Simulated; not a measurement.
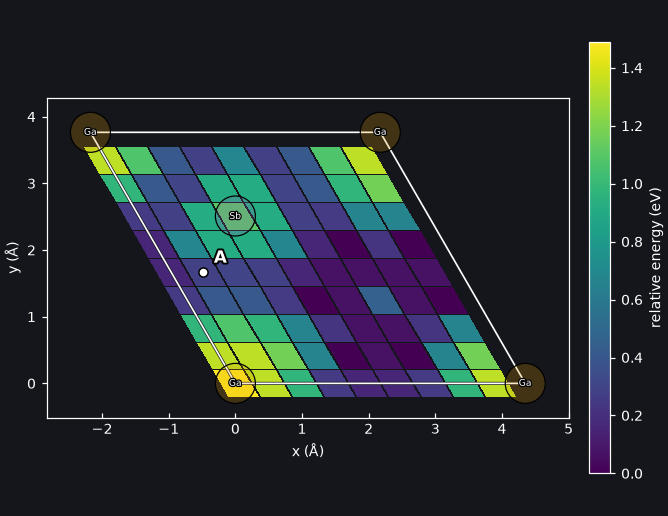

C on a two-dimensional sheet of GaSb of the honeycomb type (2 atoms of substrate and one adsorbate in a 1 × 1 cell). C is moved over the surface cell; relaxed at each place: the height of the adsorbate's atoms; substrate rigid; the origin of the map has the adsorbate above Ga1. Places are given modulo a cell vector. The map is drawn in real space over the plane of the surface. The scan uses a 9 × 9 grid; 19 points were computed and 62 follow by symmetry. All energies are given in eV relative to the lowest grid point. Energies and slopes of some neighbouring points disagree (a jump in structure or state, or too coarse a mesh). At some places the adsorbate sinks to or below the level of the top layer. The magnetic moment jumps between some neighbouring points. With one adsorbate in each 1 × 1 cell, its nearest image is 4.3 Å away, so neighbouring adsorbates interact. These are results of DFT PBE+D3(BJ), scalar-relativistic, plane waves, PAW, not measurements. Settings: cutoff 420 eV, k-mesh 6×6×1, gaussian smearing 0.05 eV, spin-polarised.

The picture shows one coloured cell a grid point, labelled circles for the atoms of the top layer, the outline of one cell of the plane, the point A.

**Which way does the force act at A, and how strong is it?**

A, at (1/9, 4/9) of the cell vectors, is not a stationary point. The computed force is 1.4 eV/Å in the plane, pointing down in the picture (components −0.1 and −1.4 eV/Å).

PAW datasets: the set soft_1.

The run behind this (3 atoms in its input) took 23 min of wall time on one thread of Intel Xeon 6975P-C (Granite Rapids). The command was `dft run input.yaml --threads 1 --pin off --max-ram 3072MiB --backend cpu --events-out ev --progress --plain --runs-dir out`. The host was shared with other jobs. The program was a development build.
